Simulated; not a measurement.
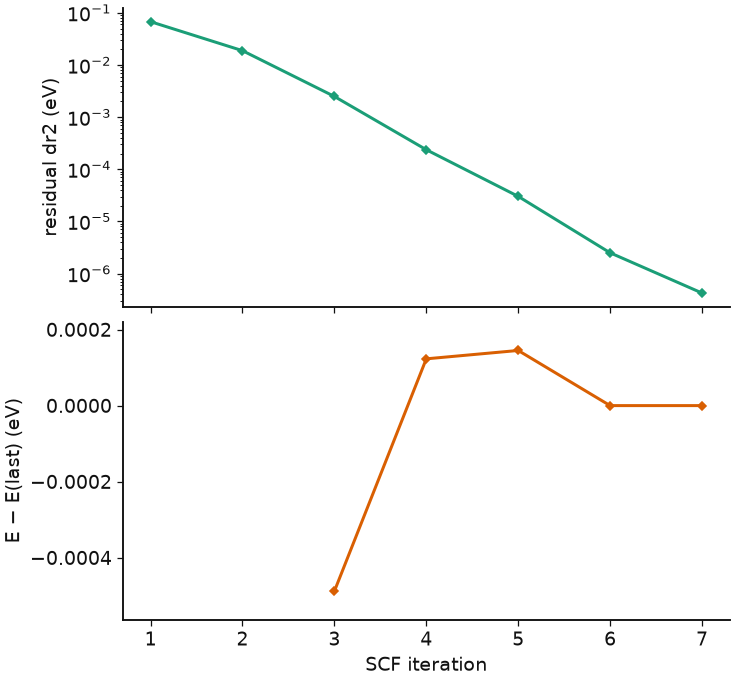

The plot shows the SCF iterations of a calculation: density residual dr2, Harris–Foulkes energy less its last value. The starting density is a sum of atomic densities corrected by a trained network. The first two energies lie far off the scale and aren't drawn.

The run: LaGe2 (P1, 12 atoms in the cell), by the program, DFT PBE, scalar-relativistic, plane waves, PAW; cutoff 420 eV, 6×6×6 k-mesh, Gaussian smearing of 0.2 eV.

**Was self-consistency reached?**

It did not finish: the time limit cut it off after 7 iterations. The residual is still falling at the last step (down to 4 × 10⁻⁷).

**Read the residual at the first and at the last step drawn.**

It starts near 0.07 and ends near 4 × 10⁻⁷ eV.

Time and hardware: the PBE cell relaxation behind this was stopped at its time limit after 6.1 min of wall time on one thread of Intel Xeon Platinum 8259CL (Skylake/Cascade Lake). Shared host; development build.
